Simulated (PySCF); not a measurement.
## Electronic structure of C₅H₈NO (doublet) in real space

```xyz
15

N     2.2461   -0.3621    1.0763
C     1.7414    0.3201    0.1583
C     0.5779   -0.0756   -0.7309
C    -0.5295    0.9987   -0.7264
C    -1.5271    0.4078    0.1891
C    -1.1432   -0.9781    0.5184
O    -0.0168   -1.2843   -0.2826
H     1.7980   -1.2734    1.1943
H     2.1709    1.2980   -0.0426
H     0.9732   -0.2650   -1.7368
H    -0.9392    1.1505   -1.7344
H    -0.1561    1.9701   -0.3851
H    -2.3790    0.9116    0.5936
H    -0.8950   -1.0922    1.5922
H    -1.9260   -1.7182    0.2948
```

Geometry: GFN2-xTB.

Theory: UKS B3LYP, pcH-1 on C H N O, non-relativistic, mean-field spin-orbit, GIAO in PySCF 2.14.0, density-fitted response routines.

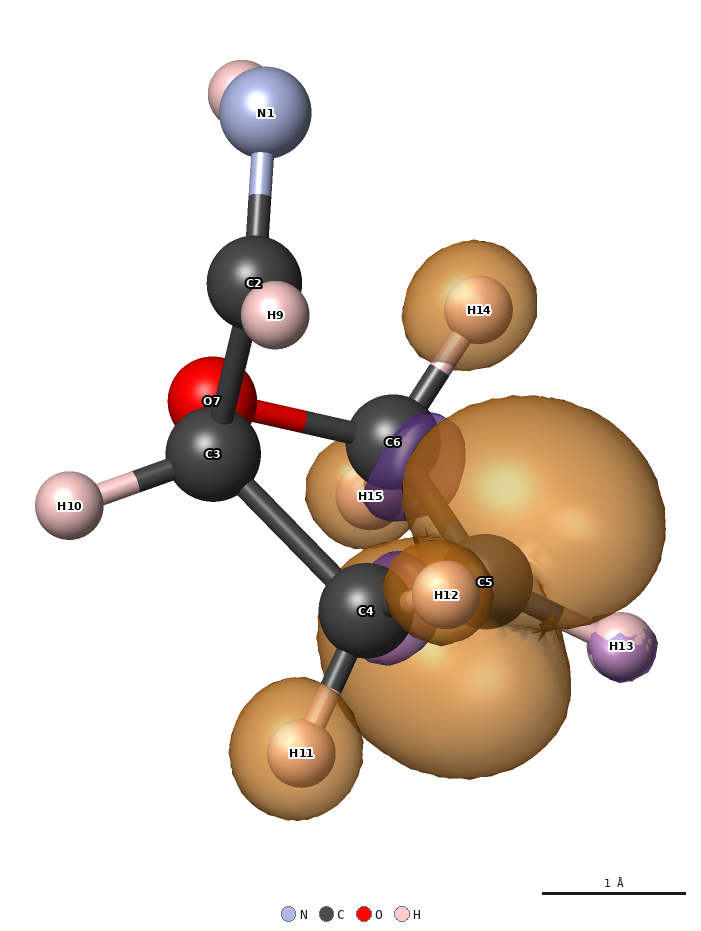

Figure 1. Isosurfaces of the spin density (α minus β) at +0.03 (orange) and −0.03 e/Å³ (purple), seen at an oblique angle.

**Which atoms carry the spin?**

The unpaired spin (1 electron) lies mostly on C5 (about 0.7), in electrons by Hirshfeld's partition.

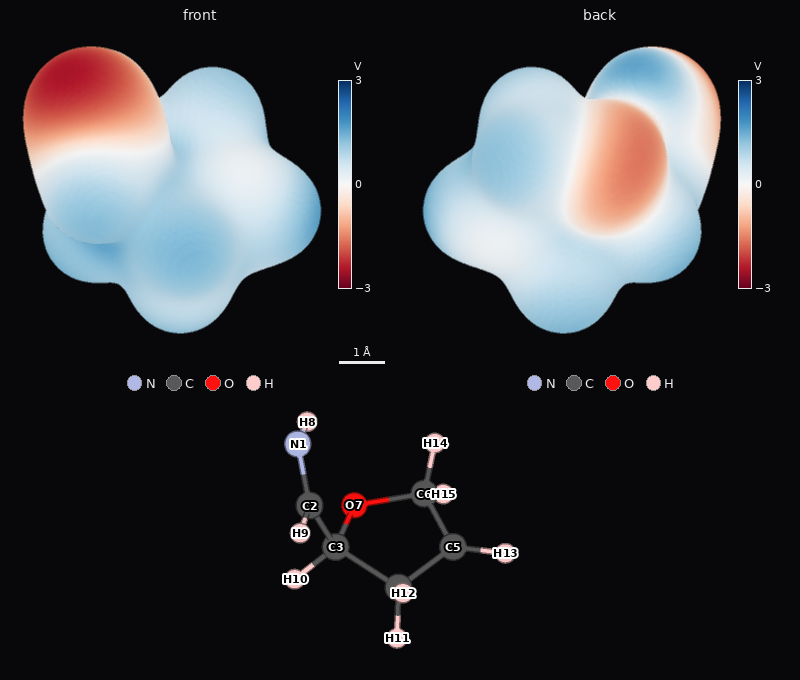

Figure 2. The electrostatic potential painted on the density surface at 0.004 e/bohr³, seen from the front and from behind; the colour scale runs from red (negative) to blue (positive). The bare structure is drawn below in the same view.

**Which sites attract a positive test charge, and which a negative one?**

A positive charge is drawn to the negative regions and a negative charge to the positive ones. The most negative region (about −2.4 V) lies over N1, the most positive (about +1.5 V) over C3, H8 and H13. N1 is a likely acceptor of a hydrogen bond.

Run time: the PySCF run behind this (15 atoms in its input) took 49 s on one thread of Arm Neoverse V1, with a peak memory of 1 GiB. The host was shared, so the time is rough.
